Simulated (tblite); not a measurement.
Molecular dynamics of ZnN4H12F2

- system: ZnN4H12F2
- method: GFN2-xTB Langevin dynamics, gas phase (tblite 0.8.0)

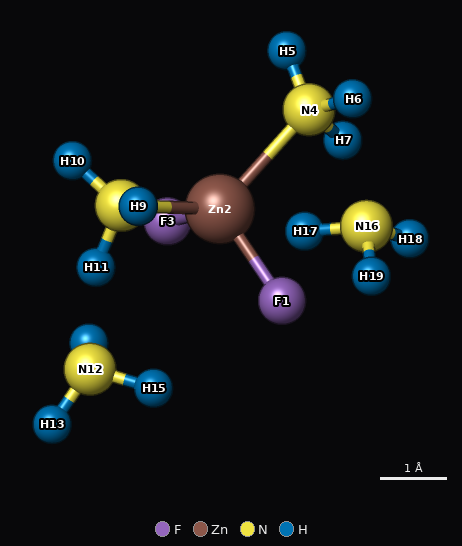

**Figure 1.** The structure as given in the input (ball-and-stick view, seen at a tilt; atoms are numbered from 1 in the order of the input). Sticks mark near contacts.

**Results in brief**

- outcome: finished
- mean temperature over the second half: 312 K
- trajectory: 14 frames kept, 975 fs
- hardware: 1 CPU thread, shared host
- wall time: 21 s
- peak memory: 0.27 GiB

**Input file**
```
{"job": {"kind": "md", "xc": "GFN2-xTB", "basis": "xTB", "temperature": 300.0, "steps": 2000}, "charge": 0, "multiplicity": 1, "parts": [{"atoms": "0-2", "charge": 0, "multiplicity": 1}, {"atoms": "3-6", "charge": 0, "multiplicity": 1}, {"atoms": "7-10", "charge": 0, "multiplicity": 1}, {"atoms": "11-14", "charge": 0, "multiplicity": 1}, {"atoms": "15-18", "charge": 0, "multiplicity": 1}]}
F     -0.099469     1.663702     0.006402
Zn     0.439845     0.760167    -1.360936
F     -0.469172    -0.695204    -1.542857
N      2.337839     0.177670    -0.900702
H      2.810715    -0.460401    -1.529063
H      2.991346     0.899406    -0.621123
H      2.068849    -0.354158    -0.046715
N     -0.026752     1.895138    -2.987913
H      0.314304     2.848481    -3.016895
H      0.097043     1.479303    -3.903178
H     -1.048330     1.928043    -2.789067
N     -2.543827     1.574853    -1.885462
H     -3.534936     1.774135    -1.955983
H     -2.431933     0.565623    -1.854275
H     -2.223833     1.908550    -0.981091
N      0.952057    -1.000006     1.183962
H      0.302105    -1.434714     0.535342
H      0.993490    -1.579345     2.014433
H      0.522454    -0.116737     1.442717
```

The first line tells a small driver script what to run in tblite; the rest is the geometry in Å.

Launched with:
```bash
OMP_NUM_THREADS=1 python <driver script> task.json out
```

**Log**
```
t/fs     T/K      E/eV
    0.0   388.9   -758.95043
   75.0   213.4   -758.22907
  150.0   263.6   -758.15147
  225.0   265.9   -758.16810
  300.0   422.5   -758.41439
  375.0   379.5   -758.24571
  450.0   324.1   -758.29673
  525.0   234.9   -758.35956
  600.0   277.3   -758.27830
  675.0   311.4   -758.29556
  750.0   301.4   -758.23399
  825.0   361.1   -758.34372
  900.0   347.7   -758.12612
  975.0   349.5   -758.04928
```

**Trajectory as extended XYZ (Å, eV, eV/Å), 5 of the 14 frames kept, from step=0 to step=1950**
```
19
Properties=species:S:1:pos:R:3:forces:R:3 step=0 time_fs=0.0 energy=-758.95043 temperature=388.9
F    -0.1759    1.0408    1.0692   -0.0010   0.0010   0.0020
Zn    0.3634    0.1373   -0.2982    0.0020   0.0020  -0.0010
F    -0.5456   -1.3181   -0.4801   -0.0010  -0.0030  -0.0010
N     2.2614   -0.4452    0.1621   -0.0020   0.0080   0.0060
H     2.7343   -1.0833   -0.4663    0.0020  -0.0080  -0.0040
H     2.9149    0.2765    0.4416    0.0010   0.0010   0.0000
H     1.9924   -0.9770    1.0160   -0.0010   0.0000  -0.0020
N    -0.1032    1.2723   -1.9252    0.0030   0.0000   0.0020
H     0.2379    2.2256   -1.9541    0.0010   0.0010  -0.0010
H     0.0206    0.8564   -2.8404    0.0000   0.0000  -0.0030
H    -1.1247    1.3052   -1.7263   -0.0040  -0.0010   0.0020
N    -2.6202    0.9520   -0.8227   -0.0030  -0.0040  -0.0040
H    -3.6113    1.1513   -0.8932    0.0050  -0.0010   0.0010
H    -2.5083   -0.0572   -0.7915   -0.0020   0.0030  -0.0010
H    -2.3002    1.2857    0.0817    0.0000   0.0010   0.0040
N     0.8756   -1.6229    2.2467   -0.0010  -0.0050   0.0000
H     0.2257   -2.0576    1.5981    0.0010  -0.0010   0.0020
H     0.9171   -2.2022    3.0772    0.0000   0.0040  -0.0040
H     0.4460   -0.7396    2.5055   -0.0010   0.0010   0.0020
19
Properties=species:S:1:pos:R:3:forces:R:3 step=450 time_fs=225.0 energy=-758.16810 temperature=265.9
F    -0.2918    1.1696    0.8238    0.3530  -0.4480  -0.1570
Zn    0.2302    0.0121   -0.4348    0.3010   0.7350   0.1660
F    -0.4549   -1.5536   -0.5507    0.0500   0.0540   0.0580
N     2.4410   -0.3060    0.0477   -1.0650  -0.7670   0.2250
H     3.1756   -0.3399   -0.6416    0.0950  -0.1810  -0.0290
H     2.6479    0.4054    0.7218    0.1090   0.4390   0.3050
H     2.3741   -1.1842    0.5975    0.2970   0.6730  -0.5900
N    -0.3353    1.2731   -2.1203   -0.6980  -0.4420   0.2950
H     0.3399    1.9035   -2.5214    0.1320  -0.0060  -0.1950
H    -0.6419    0.5629   -2.7941    0.1340   0.5300   0.1300
H    -1.1610    1.8339   -1.8523    0.4850  -0.5360  -0.0040
N    -2.9585    0.3982   -0.2954    0.4090   2.8770   2.0570
H    -2.1685    0.6117    0.3738   -0.7280  -0.7720  -1.4020
H    -3.7328    0.4489    0.3634   -0.2700  -0.1120  -0.3510
H    -2.9506   -0.4895   -0.6827    0.4860  -1.9680  -0.4710
N     0.9948   -1.3658    2.4978   -0.0090   0.0970  -0.6000
H     0.8668   -1.9352    1.6488   -0.2360   0.0870   0.6840
H     0.6209   -1.8539    3.2957    0.0150  -0.4450   0.0720
H     0.3648   -0.5750    2.3942    0.1400   0.1840  -0.1930
19
Properties=species:S:1:pos:R:3:forces:R:3 step=900 time_fs=450.0 energy=-758.29673 temperature=324.1
F     0.0466    1.1196    0.1896    0.1910   0.4140   0.3090
Zn    0.2603   -0.1637   -0.9146   -0.1810  -0.7260   0.4000
F    -0.4258   -1.6211   -0.0809    0.1490   0.4170  -0.4130
N     2.3400   -0.2066   -0.5620   -1.0230   0.0170  -0.4910
H     2.9983   -0.3717   -1.2881    0.6410  -0.3550  -0.4660
H     2.4822    0.7329   -0.2282    0.0720   0.0380   0.4570
H     2.3575   -0.9216    0.1878    0.1780   0.3020   0.2730
N    -1.4144    0.4964   -1.9283   -0.8130  -1.2530  -0.4570
H    -1.2679    1.3751   -2.3682    0.0600   0.8130  -0.4300
H    -2.1437   -0.0246   -2.4321    0.7250  -0.0150  -0.3830
H    -1.9450    0.6591   -1.0908   -0.0750   0.4740   1.2070
N    -2.7533    0.7701    0.9647   -0.2740  -2.0060   0.6100
H    -3.2258    0.1248    1.6572    0.3890   1.1170  -0.9490
H    -1.8098    0.3880    0.9541    0.0830  -0.1850  -0.3600
H    -2.5986    1.6449    1.4034   -0.2450   1.0270   0.5600
N     1.7605   -1.5419    1.7311    1.0160   0.1570   1.1760
H     0.9075   -1.9107    1.3647   -0.7650   0.3010  -0.2560
H     2.0617   -2.2637    2.3966    0.0930   0.4830  -0.1940
H     1.6153   -0.6600    2.2639   -0.2210  -1.0180  -0.5910
19
Properties=species:S:1:pos:R:3:forces:R:3 step=1500 time_fs=750.0 energy=-758.23399 temperature=301.4
F    -0.0265    1.7004   -0.3229    0.0900   0.9340   0.2520
Zn   -0.0460    0.2334   -1.0612   -0.1310  -0.7990   0.2680
F    -0.3616   -0.9753    0.0843    0.0450  -0.4610   0.3500
N     1.7741   -0.4270   -1.6470    0.6880   0.9010   0.5930
H     1.6949   -1.1881   -2.2670   -0.1120  -1.4750  -0.3780
H     2.2696    0.2438   -2.2024    0.3400   0.7690  -0.1590
H     2.4094   -0.6359   -0.8141   -0.9650  -0.0100  -0.3520
N    -1.9317    0.2744   -1.8481    0.6400   1.7120  -0.1590
H    -1.9786    1.2514   -2.1620    0.1060  -0.4650  -0.4150
H    -2.1267   -0.3692   -2.5711   -0.4360  -0.5370  -0.8620
H    -2.6623    0.2830   -1.1573   -0.3410  -0.6410   1.0010
N    -2.8468    0.4760    0.8221    0.7500  -1.2760   0.0540
H    -2.4182   -0.3989    1.2759   -0.3520   1.9770  -1.0580
H    -2.1436    1.2145    0.6354   -0.3620  -0.9450   0.6980
H    -3.5357    0.8008    1.4767   -0.1040   0.3610   0.2560
N     2.5362   -0.8748    0.9585    1.2150   0.6260  -0.6020
H     1.6292   -1.2431    1.0879   -1.0690  -0.0840   0.3060
H     3.2099   -1.5991    1.1171    0.3050  -0.3040   0.2750
H     2.7349   -0.0823    1.5610   -0.3070  -0.2830  -0.0670
19
Properties=species:S:1:pos:R:3:forces:R:3 step=1950 time_fs=975.0 energy=-758.04928 temperature=349.5
F     0.1033    1.7806   -0.3979   -0.0060  -0.5020  -0.3090
Zn   -0.0502    0.3514   -1.4668   -0.1980   0.5550   0.2670
F    -0.4361   -1.1266   -0.7057    0.0190  -0.0500   0.1580
N     1.6915    0.1875   -2.4751   -0.8400   2.4910   0.9540
H     1.6321   -0.2980   -3.3095    0.2820  -1.4280  -1.5830
H     1.9657    1.1614   -2.6951    0.1080  -0.8320   0.4240
H     2.2213   -0.1970   -1.7101    0.6690  -0.1530   0.2020
N    -1.9302    0.9300   -2.1223    0.1750   0.2890   1.0180
H    -1.9758    1.8687   -2.5633   -0.4070  -1.0830   0.4720
H    -2.6576    0.2673   -2.3692    0.0680   0.3550  -0.6360
H    -2.1032    1.0107   -1.0924    0.0840   0.5020  -0.5930
N    -2.6121    0.5962    1.1136    1.1390  -1.0000  -1.0570
H    -2.1852    1.1706    1.8361   -0.7460  -0.3110   0.1330
H    -3.4402    0.0291    1.3670    1.1270   0.6200   0.2980
H    -1.8095   -0.0413    0.8305   -1.4780   0.6760   0.3850
N     2.4718    0.0590    0.3214   -0.3110   0.1300   0.2400
H     2.7090    0.9175    0.8249   -0.4410  -0.0690  -0.3820
H     1.4141   -0.0695    0.4062    2.0890  -0.2460   0.3640
H     3.1016   -0.6277    0.7772   -1.3330   0.0540  -0.3530
```

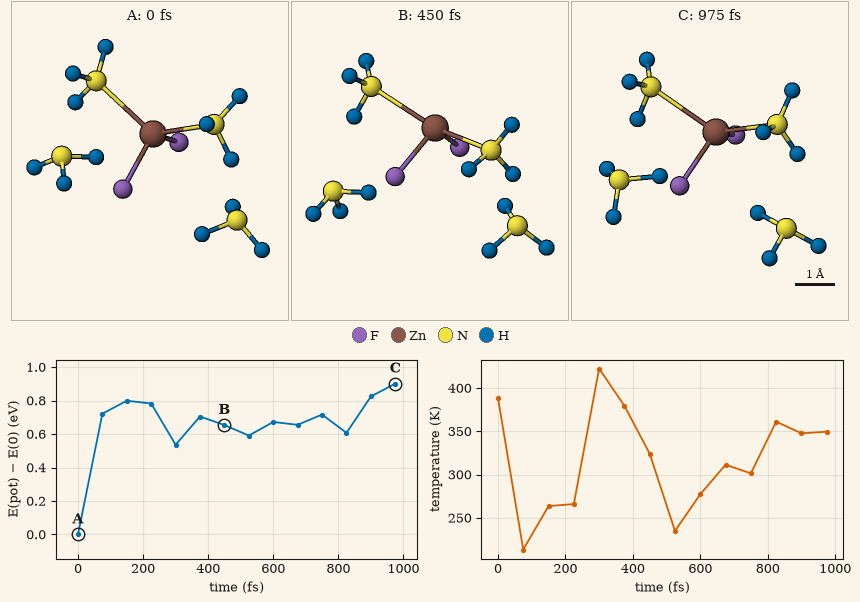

**Figure 2.** Frames of the molecular dynamics (ball-and-stick, seen at a tilt) above the curves, on which the letters mark them. The trajectory kept here has 14 frames over 975 fs. The temperature starts at 389 K, ranges from 213 to 422 K and averages 312 K over the second half. The potential energy ends 0.901 eV above its first value. After an unweighted best fit of the last frame on the first, the root-mean-square displacement is 0.97 Å, and H18 has moved furthest (2.08 Å).

Hardware: one thread of Arm Neoverse N1. The machine was shared with other jobs.
